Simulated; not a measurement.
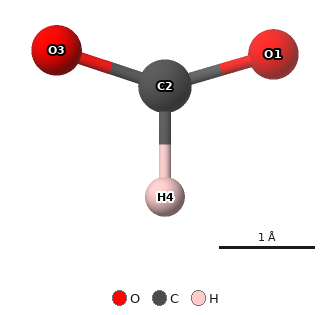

*The structure as given in the input (ball-and-stick view, seen at a tilt; atoms are numbered from 1 in the order of the input).*

Bond lengths as drawn: C–H 1.17 Å and C–O 1.21 Å.

# Run report: CHO2, single-point calculation

- system: CHO2, multiplicity 2
- method: BHLYP/STO-3G, UKS

The geometry comes from this level: PBE0-D4/def2-TZVP.

**Input**
```yaml
crystal:
  periodic: [false, false, false]
  atoms:
    - {symbol: O, position_ang: [-1.139100, 0.040200, 0.481900]}
    - {symbol: C, position_ang: [-0.004500, -0.097700, 0.071000]}
    - {symbol: O, position_ang: [1.014500, -0.755200, 0.138000]}
    - {symbol: H, position_ang: [0.184800, 0.752600, -0.711300]}
basis:
  gaussian: {orbitals: STO-3G}
magnetization: {spin_polarized: true, initial_magnetization: 1}
hamiltonian: {xc: {name: BHLYP}}
accuracy: high
```

Launched with:
```bash
dft run run.yaml --threads 1 --pin off --max-ram 2610MiB --events-out events.jsonl --progress --plain --runs-dir runs
```

**Log**
```
Functional definition: BHLYP
  name "BHLYP"
  parameter a = 0.5
  exchange = (1 - a)*b88_x + a*exact_x
  correlation = lyp_c
276 factors; integrals over basis functions are off by at most 2.1e-8 eV
mean field evaluation 1: about -5068.3759 eV, gradient 2.3e1 eV
mean field evaluation 2: about -5069.3196 eV, gradient 2.0e1 eV
mean field evaluation 4: about -5071.3119 eV, gradient 1.7e-1 eV
mean field evaluation 8: about -5071.3491 eV, gradient 1.3e-2 eV
mean field evaluation 16: about -5071.4407 eV, gradient 2.1e0 eV
mean field evaluation 32: about -5071.4795 eV, gradient 1.6e-3 eV
mean field -5071.47994896 eV, -186.3734505519 hartree, gradient 1.3e-8 eV, S^2 0.762258; 2 other end points of the search recorded, 0 dependent functions left out
reference -5071.47996195 eV, -186.3734510292 hartree; 12, 11 occupied and 4, 5 virtual orbitals, 276 factors
Total energy: -5071.47996195 eV, -186.3734510292 hartree
```

**Key numbers**

```csv
quantity,value
outcome,converged
total energy,−186.373451 hartree
basis functions,16
⟨S²⟩,0.762
SCF solution under orbital rotations,stable
hardware,"1 thread of Intel Xeon @ 2.50GHz (Skylake/Cascade Lake), 16 GiB of memory available, shared host"
wall time,3.3 s
peak memory,0.13 GiB
```
